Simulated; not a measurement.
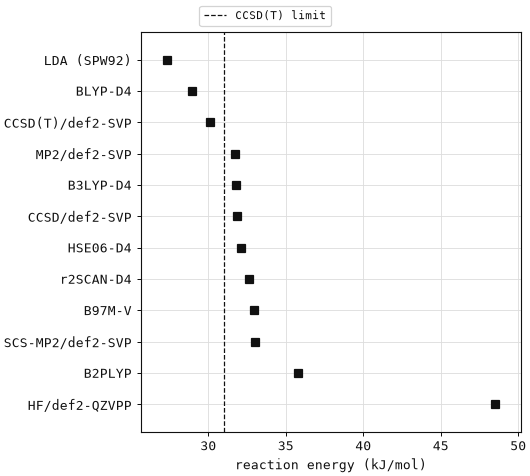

Electronic reaction energy of CH₃BrF₂Ge ([CH3][Ge]([F])([F])[Br]) + CH₄S (CS) → C₂H₆F₂GeS (C[S][Ge]([CH3])([F])[F]) + HBr (Br) (SMILES in brackets) at several levels (functionals in def2-TZVPP unless a basis is named), isolated molecules at PBE0-D4 triple-zeta geometries, minima by their frequencies, no zero-point or thermal terms. The line is frozen-core CCSD(T) at the basis limit (MP2 extrapolated from triple and quadruple zeta, plus CCSD(T) less MP2 in a smaller set). B2PLYP holds a correlation term that converges slowly with the basis, so part of the distance to the limit is basis error. No dispersion term is added to B2PLYP. The distance of CCSD(T)/def2-SVP, MP2/def2-SVP, CCSD/def2-SVP and SCS-MP2/def2-SVP to the limit includes basis error.

Question: What do zero-point energy and temperature add?

Answer: Zero-point change −4.8 kJ/mol; at 298.15 K and 1 bar the CCSD(T) limit plus thermal terms gives an enthalpy of reaction of 28.8 and a free energy of 32.5 kJ/mol (harmonic PBE0-D4 modes, ideal gas).

Question: Which level comes closest to the line (CCSD(T) limit), and which misses most?

Answer: Closest MP2/def2-SVP (31.7 kJ/mol), against 31.0 kJ/mol; farthest HF/def2-QZVPP (48.5 kJ/mol).

Note: no scalar relativity up to krypton; outer-core shells are correlated without core-valence functions, which makes the correlated values less sure; one conformer of each flexible molecule.
